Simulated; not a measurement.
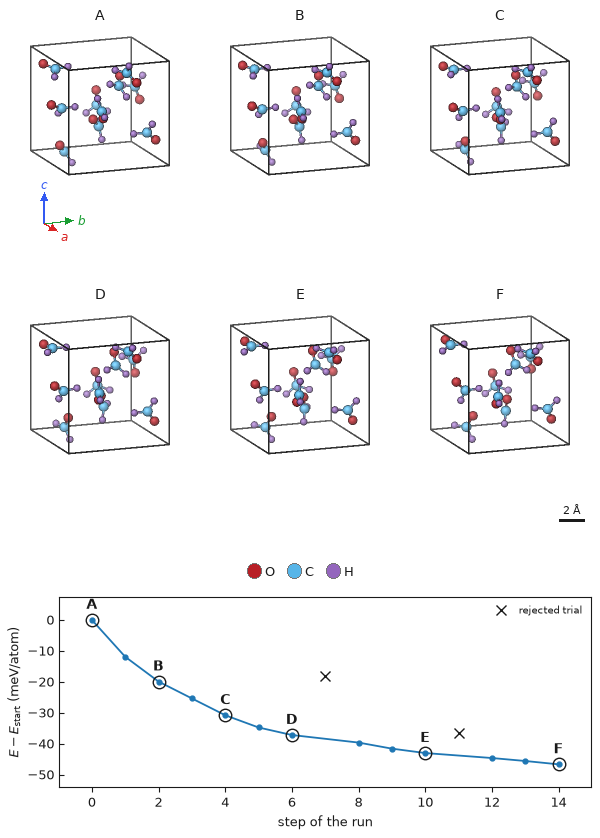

Frames of a relaxation of an amorphous cell of composition H2CO, marked on the history of the run. Style: ball-and-stick. Shown: the cell of the calculation, slightly off an axis.

The cell holds 10 H2CO. The run prepares the start of a later molecular dynamics calculation, from a guessed geometry.

All numbers below come from DFT PBE-D3(BJ), scalar-relativistic, plane waves, PAW. Settings: plane-wave cutoff 420 eV; k-point mesh 1 × 1 × 1; occupations fermi dirac; smearing width 0.05 eV; no spin polarisation; atoms relaxed in a fixed cell; force threshold 0.3 eV/Å; at most 15 steps.

Question: What happens along the run?

Answer: The relaxation stopped without meeting its thresholds, so the last structure isn't shown to be converged. It used up its limit of 15 steps. The energy falls by 46.7 meV per atom in 12 accepted moves (14 points after the start). The largest force component goes from 1.6 to 0.76 eV/Å. The line search rejected the trial steps at points 7, 11 of the run, counted from 0. An O atom moves most: 1.43 Å along [−1 3 1]. By element the largest moves are O 1.43 Å, H 1.06 Å, C 0.88 Å. The lattice vectors keep their values. Near-neighbour distances that change, for instance: C–H 1.104 → 1.126 Å, C–O 1.220 → 1.210 Å. Among the angles between lasting bonds that change: H–C–H 115.7° → 117.8°. Cost: 45 s on 1 thread of INTEL(R) XEON(R) PLATINUM 8581C CPU @ 2.10GHz (Emerald Rapids), with other jobs on the host, peak memory 0.62 GiB. From step 0 to 2: an O atom moves most (0.33 Å), energy −19.9 meV per atom. From step 2 to 4: an H atom moves most (0.33 Å), energy −10.9 meV per atom. From step 4 to 6: an O atom moves most (0.37 Å), energy −6.4 meV per atom. From step 6 to 10: an O atom moves most (0.32 Å), energy −5.8 meV per atom. From step 10 to 14: an O atom moves most (0.33 Å), energy −3.7 meV per atom.

```csv
step,"E − E(0), meV/atom","largest force component, eV/Å",note
0,0.00,1.5673,
1,-11.92,0.9499,
2,-19.93,0.9641,
3,-25.38,0.9813,
4,-30.81,0.6979,
5,-34.77,0.3489,
6,-37.21,0.9243,
7,-18.04,2.7284,rejected
8,-39.65,0.5426,
9,-41.61,0.3721,
10,-43.04,0.6139,
11,-36.52,1.9284,rejected
12,-44.64,0.4921,
13,-45.60,0.4029,
14,-46.69,0.7626,
```
